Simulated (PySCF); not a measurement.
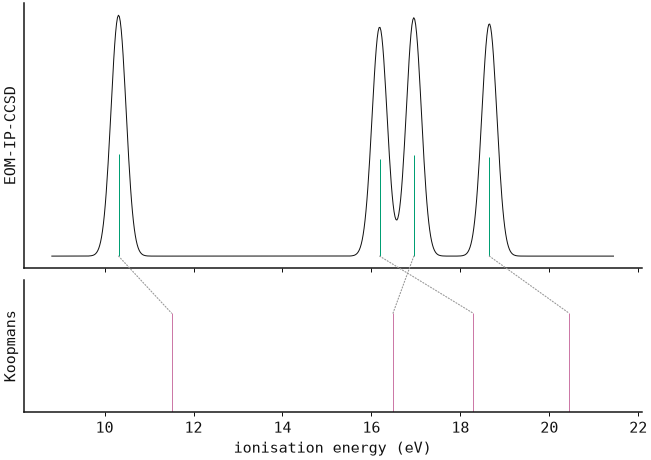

Valence photoelectron lines of NHO, SMILES N=O: vertical EOM-IP-CCSD/aug-cc-pVTZ (frozen core, PySCF 2.14.0, at a PBE0-D3(BJ)/def2-SVP geometry (no frequency check); 4 lines, one for each of the 4 highest orbitals, so a line of a deeper orbital can be missing among them) above, Hartree-Fock orbital energies with the sign turned below, non-relativistic; dotted lines join each line to its leading orbital. Stick heights are one-hole weights (summed over degenerate lines), not cross-sections; Gaussian width 0.40 eV.

What is the first vertical ionisation energy, and how far is Koopmans' value off?

10.31 eV from the HOMO; Koopmans gives 11.51 eV, 1.19 eV too high.

List the lines.

```tsv
hole	EOM-IP-CCSD (eV)	Koopmans (eV)	one-hole weight
HOMO	10.31	11.51	0.96
HOMO-2	16.18	18.28	0.91
HOMO-1	16.95	16.49	0.95
HOMO-3	18.65	20.44	0.92
```

Time and hardware: the PySCF run behind this (3 atoms in its input) took 4.9 min (wall time) on one thread (processor not recorded).
